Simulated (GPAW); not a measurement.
# Electron transmission: Ag chain with one P atom in line

The transmission of an Ag chain with one P atom in line, at zero bias (PBE in GPAW, DZP basis). The grey steps count the channels that the perfect lead has open at each energy, the most that could pass. Where they leave the plot they lie above its upper end. Both spins are treated alike.

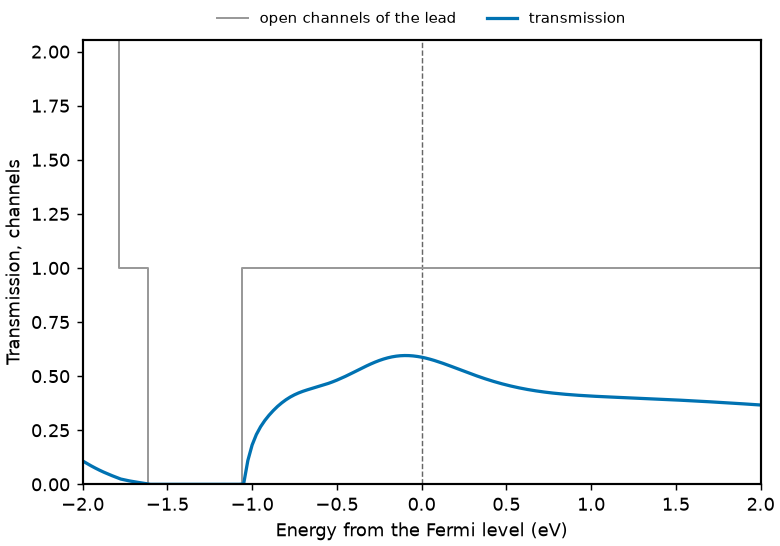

At the Fermi level the lead offers one channel for each spin, of which 0.588 gets through. That makes a conductance of 0.588 G₀ (G₀ = 2e²/h). The leads are straight, evenly spaced chains, which a free chain of such atoms needn't be.

Unless a measurement is named, the values are calculated.

Measured cost: 1.8 min on 1 thread of Arm Neoverse V2, shared host (GPAW, transmission, PBE, LCAO, Ag14P, 15 atoms, k-mesh 1×1×2, basis dzp, transverse mesh 1×1).
